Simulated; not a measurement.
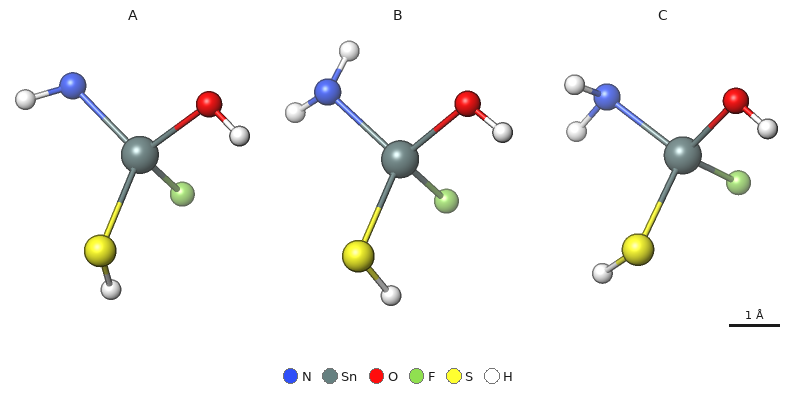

3 geometries from one relaxation of SnNH4SOF (coarse preliminary run), in shuffled order. The picture is a ball-and-stick view, seen at a tilt.

The start comes from a force field.

These are results of RKS PBE-D4/def2-SVP, not measurements. Set-up: force threshold 0.03 eV/Å; at most 200 steps.

Order the frames from highest to lowest energy.

Answer. C, A, B. They are steps 0, 15, 43, at +9.64 kcal/mol, +0.76 kcal/mol relative to the last. The atom that moves furthest after the best rigid fit is an H atom (1.86 Å). By element the largest moves are H 1.86 Å, F 0.66 Å, N 0.47 Å, Sn 0.38 Å, S 0.34 Å, O 0.18 Å. Near-neighbour distances that change, for instance: H–N 1.123 → 1.031 Å, F–Sn 1.896 → 1.973 Å, O–Sn 1.956 → 1.994 Å, H–O 0.939 → 0.977 Å. Bond angles that change, for instance: F–Sn–S 111.3° → 101.6°, O–Sn–S 109.6° → 116.4°, N–Sn–F 109.1° → 115.2°. Among other motions, groups turn about N–Sn by about 125°, S–Sn by about 70°. Over 36 accepted moves (43 points after the start) the energy falls by 9.64 kcal/mol. The largest force component goes from 2.1 to 0.022 eV/Å. The line search rejected the trial steps at points 8, 12, 20, 22, 26, 30, 33 of the run, counted from 0. The forces were under the threshold at step 38 (counted from 0), but the run went on from there. The run took 62 s on 4 threads of Arm Neoverse V1, with other jobs on the host.
